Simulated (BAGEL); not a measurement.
# GaHCl (SMILES [Cl][GaH]): NEVPT2(11,9)/cc-pVTZ (density fitting with cc-pvqz-jkfit)

What is the vertical doublet–quartet gap of GaHCl at NEVPT2(11,9)/cc-pVTZ (density fitting with cc-pvqz-jkfit)? 

Program for the calculation: BAGEL 1.2.2.

5 further runs of the same task are left out: 5 set aside as unsound or not needed.

## 1. The system as given

GaHCl: 3 atoms, total charge 0, spin state doublet. As SMILES, `[Cl][GaH]`. The shape is that of a PBE0-D4/def2-TZVP optimisation.

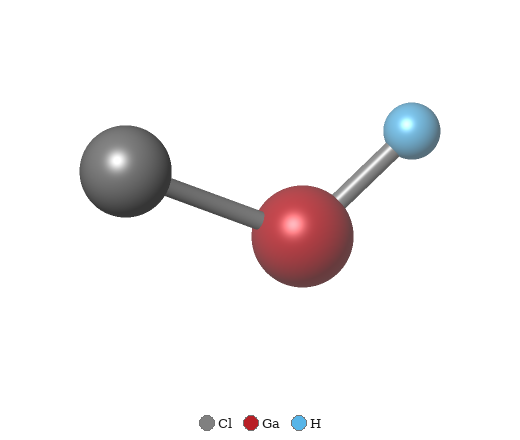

Viewed from a chosen angle; chlorine grey, gallium red, hydrogen blue.

## 2. The energy at NEVPT2(11,9)/cc-pVTZ (density fitting with cc-pvqz-jkfit)

calc.json

```json
{ "bagel": [

{
  "title": "molecule",
  "basis": "cc-pvtz.json",
  "df_basis": "cc-pvqz-jkfit",
  "angstrom": true,
  "geometry": [
    { "atom": "Cl", "xyz": [       1.530700,      -0.191300,       0.805700 ] },
    { "atom": "Ga", "xyz": [      -0.331100,      -0.583500,      -0.232800 ] },
    { "atom": "H", "xyz": [      -1.210500,       0.710000,      -0.586300 ] }
  ]
},

{
  "title": "hf",
  "charge": 1
},

{
  "title": "casscf",
  "nstate": 1,
  "nact": 9,
  "nclosed": 19,
  "nspin": 1,
  "maxiter": 200,
  "natocc": true
},

{
  "title": "nevpt2",
  "nstate": 1,
  "nact": 9,
  "nclosed": 19,
  "nspin": 1,
  "maxiter": 200,
  "natocc": true,
  "ncore": 14
}

]}
```

The basis set cc-pVTZ is read from a file made from the Basis Set Exchange's data (not shown).

Launch:

```console
$ BAGEL_NUM_THREADS=1 BAGEL calc.json > calc.out
```

What it wrote:

```text
* using 1 threads per process

  ===============================================================
  ===============================================================

  *** Geometry ***

  { "atom" : "Cl", "xyz" : [      2.892604,     -0.361505,      1.522552 ] },
  { "atom" : "Ga", "xyz" : [     -0.625688,     -1.102655,     -0.439928 ] },
  { "atom" : "H", "xyz" : [     -2.287513,      1.341706,     -1.107946 ] },

  Number of auxiliary basis functions:      417

  Since a DF basis is specified, we compute 2- and 3-index integrals:
    o Being stored without compression. Storage requirement is 0.028 GB

  Number of basis functions:       91
  Number of electrons      :       49

    * METHOD: MOLECULE                             0.34

  *** RHF ***

  === Nuclear Repulsion ===
   141.6931163696

      * DIIS with orbital gradients will be used.

  === RHF iteration (cc-pvtz.json) ===
      0      -2383.03825767          0.01091704           0.08
      1      -2383.09498929          0.00522713           0.07
      2      -2383.10785687          0.00110400           0.07
      3      -2383.10876142          0.00025384           0.08
      4      -2383.10881469          0.00010328           0.08
      5      -2383.10882560          0.00003604           0.08
      6      -2383.10882735          0.00001116           0.10
      7      -2383.10882752          0.00000285           0.07
      8      -2383.10882753          0.00000088           0.07
      9      -2383.10882753          0.00000023           0.07
     10      -2383.10882753          0.00000008           0.07
     11      -2383.10882753          0.00000003           0.07
     12      -2383.10882753          0.00000001           0.07
     13      -2383.10882753          0.00000000           0.07
    * SCF iteration converged.

    * Permanent dipole moment:
           (    1.589240,     0.793346,     0.928959) a.u.

    * METHOD: HF                                   1.35

  ---------------------------
      CASSCF calculation
  ---------------------------

    * nstate   :      1
    * nclosed  :     19
    * nact     :      9
    * nvirt    :     63
  === CASSCF iteration (cc-pvtz.json) ===

    * Using the second-order algorithm

      0  0     -2383.41074277     7.02e-03      0.19

      1  0     -2383.43442748     1.17e-03      0.70

      2  0     -2383.45125984     7.27e-04      0.68

      3  0     -2383.45787304     3.78e-04      0.73

      4  0     -2383.46218677     5.05e-04      0.71

      5  0     -2383.46417226     4.07e-04      0.75

      6  0     -2383.46466085     2.23e-04      0.76

      7  0     -2383.46476933     1.08e-04      0.72

      8  0     -2383.46480311     5.39e-05      0.71

      9  0     -2383.46481700     3.03e-05      0.81

     10  0     -2383.46482333     1.88e-05      0.96

     11  0     -2383.46482629     1.23e-05      0.86

     12  0     -2383.46482768     8.32e-06      0.74

     13  0     -2383.46482834     5.66e-06      0.73

     14  0     -2383.46482865     3.87e-06      0.75

     15  0     -2383.46482879     2.65e-06      0.74

     16  0     -2383.46482886     1.82e-06      0.74

     17  0     -2383.46482890     1.25e-06      0.74

     18  0     -2383.46482891     8.58e-07      0.72

     19  0     -2383.46482892     5.89e-07      0.75

     20  0     -2383.46482892     4.05e-07      0.72

     21  0     -2383.46482892     2.79e-07      0.72

     22  0     -2383.46482892     1.92e-07      0.68

     23  0     -2383.46482893     1.33e-07      0.72

     24  0     -2383.46482893     9.19e-08      0.74

     25  0     -2383.46482893     6.40e-08      0.72

     26  0     -2383.46482893     4.48e-08      0.71

     27  0     -2383.46482893     3.17e-08      0.69

     28  0     -2383.46482893     2.26e-08      0.67

     29  0     -2383.46482893     1.64e-08      0.69

     30  0     -2383.46482893     1.21e-08      0.68

     31  0     -2383.46482893     9.06e-09      0.66

    * Second-order optimization converged. *

     guess   0:   closed 11111....            open .....1...

  === FCI iteration ===

      0  0     -2383.41336152     2.75e-03      0.01
      1  0     -2383.46219285     7.34e-04      0.01
      2  0     -2383.46467855     1.82e-04      0.01
      3  0     -2383.46481468     5.01e-05      0.01
      4  0     -2383.46482688     1.69e-05      0.01
      5  0     -2383.46482862     7.43e-06      0.01
      6  0     -2383.46482890     2.36e-06      0.01
      7  0     -2383.46482892     7.86e-07      0.01
      8  0     -2383.46482893     2.10e-07      0.01
      9  0     -2383.46482893     5.46e-08      0.01
     10  0     -2383.46482893     1.58e-08      0.01
     11  0     -2383.46482893     5.11e-09      0.01
     12  0     -2383.46482893     1.49e-09      0.01
     13  0     -2383.46482893     4.32e-10      0.01
     14  0     -2383.46482893     1.30e-10      0.01
     15  0 *   -2383.46482893     4.20e-11      0.01

     * ci vector, state   0, <S^2> = 0.7500
       22222a...    -0.9820972230
       2222.a2..    -0.0622110099
       22.22a..2    -0.0505035557

    * METHOD: CASSCF                              23.18

    * freezing 14 orbitals

  === DF-NEVPT2 calculation ===

    * 3-index integral transformation done
    * assembly done

      NEVPT2 correlation energy:   -0.2541946070      0.36

          (+0)     -0.0533015874
          (+0)'    -0.0052256175
          (+1)     -0.0031583073
          (+1)'    -0.0002392909
          (+2)     -0.0001085167
          (-1)     -0.0136864127
          (-1)'    -0.0517472797
          (-2)     -0.1267275946

      NEVPT2 total energy:       -2383.7190235326

    * METHOD: NEVPT2                              43.55

  ===============================================================
```

It took 69 s on 1 thread of Intel Xeon Platinum 8259CL at 2.50GHz (Skylake/Cascade Lake), shared host; peak memory 1.4 GiB.

## 3. The quartet at the same level

job.json

```json
{ "bagel" : [

{
  "title" : "molecule",
  "basis" : "cc-pvtz.json",
  "df_basis" : "cc-pvqz-jkfit",
  "angstrom" : "true",
  "geometry" : [
    { "atom" : "Cl", "xyz" : [    1.530700,   -0.191300,    0.805700 ] },
    { "atom" : "Ga", "xyz" : [   -0.331100,   -0.583500,   -0.232800 ] },
    { "atom" : "H", "xyz" : [   -1.210500,    0.710000,   -0.586300 ] }
  ]
},
{
  "title" : "hf",
  "charge" : 1
},
{
  "title" : "casscf",
  "nstate" : 1,
  "nact" : 9,
  "nclosed" : 19,
  "nspin" : 3,
  "maxiter" : 200,
  "natocc" : "true"
},
{
  "title" : "nevpt2",
  "nstate" : 1,
  "nact" : 9,
  "nclosed" : 19,
  "nspin" : 3,
  "maxiter" : 200,
  "natocc" : "true",
  "ncore" : 14
}

]}
```

The basis set cc-pVTZ is read from a file made from the Basis Set Exchange's data (not shown).

Launch:

```console
$ BAGEL_NUM_THREADS=1 BAGEL job.json > job.out
```

What it wrote:

```text
* using 1 threads per process

  ===============================================================
  ===============================================================

  *** Geometry ***

  { "atom" : "Cl", "xyz" : [      2.892604,     -0.361505,      1.522552 ] },
  { "atom" : "Ga", "xyz" : [     -0.625688,     -1.102655,     -0.439928 ] },
  { "atom" : "H", "xyz" : [     -2.287513,      1.341706,     -1.107946 ] },

  Number of auxiliary basis functions:      417

  Since a DF basis is specified, we compute 2- and 3-index integrals:
    o Being stored without compression. Storage requirement is 0.028 GB

  Number of basis functions:       91
  Number of electrons      :       49

    * METHOD: MOLECULE                             0.31

  *** RHF ***

  === Nuclear Repulsion ===
   141.6931163696

      * DIIS with orbital gradients will be used.

  === RHF iteration (cc-pvtz.json) ===
      0      -2383.03825767          0.01091704           0.08
      1      -2383.09498929          0.00522713           0.07
      2      -2383.10785687          0.00110400           0.07
      3      -2383.10876142          0.00025384           0.07
      4      -2383.10881469          0.00010328           0.07
      5      -2383.10882560          0.00003604           0.07
      6      -2383.10882735          0.00001116           0.07
      7      -2383.10882752          0.00000285           0.07
      8      -2383.10882753          0.00000088           0.07
      9      -2383.10882753          0.00000023           0.07
     10      -2383.10882753          0.00000008           0.07
     11      -2383.10882753          0.00000003           0.07
     12      -2383.10882753          0.00000001           0.07
     13      -2383.10882753          0.00000000           0.07
    * SCF iteration converged.

    * Permanent dipole moment:
           (    1.589240,     0.793346,     0.928959) a.u.

    * METHOD: HF                                   1.29

  ---------------------------
      CASSCF calculation
  ---------------------------

    * nstate   :      1
    * nclosed  :     19
    * nact     :      9
    * nvirt    :     63
  === CASSCF iteration (cc-pvtz.json) ===

    * Using the second-order algorithm

      0  0     -2383.20227881     9.47e-03      0.12

      1  0     -2383.24076449     1.42e-03      0.66

      2  0     -2383.25490787     5.84e-04      0.59

      3  0     -2383.25985282     3.57e-04      0.60

      4  0     -2383.26242488     4.62e-04      0.57

      5  0     -2383.26442568     4.78e-04      0.58

      6  0     -2383.26555876     3.85e-04      0.62

      7  0     -2383.26602335     2.65e-04      0.60

      8  0     -2383.26619441     1.68e-04      0.62

      9  0     -2383.26625890     1.03e-04      0.61

     10  0     -2383.26628469     6.33e-05      0.60

     11  0     -2383.26629556     3.94e-05      0.61

     12  0     -2383.26630033     2.50e-05      0.60

     13  0     -2383.26630249     1.61e-05      0.66

     14  0     -2383.26630347     1.06e-05      0.62

     15  0     -2383.26630393     7.05e-06      0.63

     16  0     -2383.26630415     4.74e-06      0.61

     17  0     -2383.26630425     3.21e-06      0.63

     18  0     -2383.26630430     2.19e-06      0.62

     19  0     -2383.26630432     1.50e-06      0.74

     20  0     -2383.26630433     1.03e-06      0.62

     21  0     -2383.26630434     7.10e-07      0.62

     22  0     -2383.26630434     4.91e-07      0.61

     23  0     -2383.26630434     3.40e-07      0.62

     24  0     -2383.26630435     2.36e-07      0.70

     25  0     -2383.26630435     1.65e-07      0.62

     26  0     -2383.26630435     1.15e-07      0.62

     27  0     -2383.26630435     8.01e-08      0.62

     28  0     -2383.26630435     5.60e-08      0.62

     29  0     -2383.26630435     3.93e-08      0.58

     30  0     -2383.26630435     2.75e-08      0.59

     31  0     -2383.26630435     1.93e-08      0.58

     32  0     -2383.26630435     1.36e-08      0.55

     33  0     -2383.26630435     9.55e-09      0.54

    * Second-order optimization converged. *

     guess   0:   closed 1111.....            open ....111..

  === FCI iteration ===

      0  0     -2383.22968113     3.63e-03      0.00
      1  0     -2383.26473759     8.18e-04      0.00
      2  0     -2383.26612955     2.61e-04      0.00
      3  0     -2383.26628765     6.61e-05      0.00
      4  0     -2383.26630180     2.64e-05      0.00
      5  0     -2383.26630394     1.03e-05      0.00
      6  0     -2383.26630429     3.85e-06      0.00
      7  0     -2383.26630434     1.53e-06      0.00
      8  0     -2383.26630435     4.46e-07      0.00
      9  0     -2383.26630435     1.56e-07      0.00
     10  0     -2383.26630435     4.57e-08      0.00
     11  0     -2383.26630435     1.41e-08      0.00
     12  0     -2383.26630435     4.76e-09      0.00
     13  0     -2383.26630435     1.55e-09      0.00
     14  0     -2383.26630435     4.69e-10      0.00
     15  0     -2383.26630435     1.20e-10      0.00
     16  0 *   -2383.26630435     3.48e-11      0.00

     * ci vector, state   0, <S^2> = 3.7500
       2222aaa..     0.9879704475
       222.aaa2.     0.0619328730

    * METHOD: CASSCF                              20.58

    * freezing 14 orbitals

  === DF-NEVPT2 calculation ===

    * 3-index integral transformation done
    * assembly done

      NEVPT2 correlation energy:   -0.2499959927      0.32

          (+0)     -0.0526587824
          (+0)'    -0.0053303291
          (+1)     -0.0038809613
          (+1)'    -0.0002737803
          (+2)     -0.0000875268
          (-1)     -0.0148069633
          (-1)'    -0.0551738535
          (-2)     -0.1177837961

      NEVPT2 total energy:       -2383.5163003385

    * METHOD: NEVPT2                              36.33

  ===============================================================
```

Wall time 59 s (1 thread of Intel Xeon Platinum 8259CL at 2.50GHz (Skylake/Cascade Lake), shared host); peak memory 1.3 GiB.

## 4. Results

At NEVPT2(11,9)/cc-pVTZ (density fitting with cc-pvqz-jkfit), 14 core orbitals frozen:

| quantity | value |
| --- | --- |
| doublet: total energy | -2383.71902 Eh |
| quartet: total energy | -2383.51630 Eh |
| vertical energy of the quartet above the doublet | 5.516 eV |

What this shows: At this shape the quartet lies 5.52 eV (532 kJ/mol) above the doublet.
